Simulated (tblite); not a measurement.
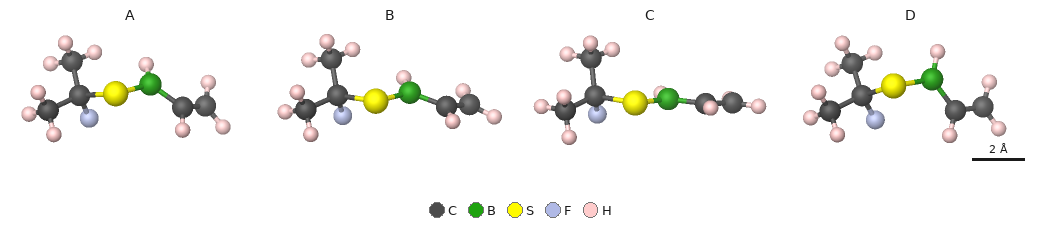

4 geometries from one relaxation of C5H10BFS, in shuffled order. A ball-and-stick model, seen at a tilt.

All numbers below come from GFN2-xTB geometry optimisation, gas phase in tblite. 

> Order the frames from highest to lowest energy.

D, A, B, C. They are steps 0, 33, 43, 98, at +0.747 eV, +0.429 eV, +0.148 eV relative to the last. An H atom moves most after the best rigid fit: 2.16 Å. By element the largest moves are H 2.16 Å, B 0.98 Å, F 0.88 Å, S 0.84 Å, C 0.54 Å. Among the contacts that change: B–S 1.896 → 1.769 Å, C–S 1.824 → 1.864 Å, C–H 1.119 → 1.086 Å, B–C 1.568 → 1.544 Å. Bond angles that change, for instance: B–S–C 98.1° → 104.1°, C–C–H 119.5° → 122.8°, H–C–H 119.2° → 116.0°. Groups turn about B–S by about 90°. The energy falls by 0.747 eV in 98 geometry steps. The run took 4.8 s on 1 thread of Intel(R) Xeon(R) Processor @ 2.50GHz, with other jobs on the host.
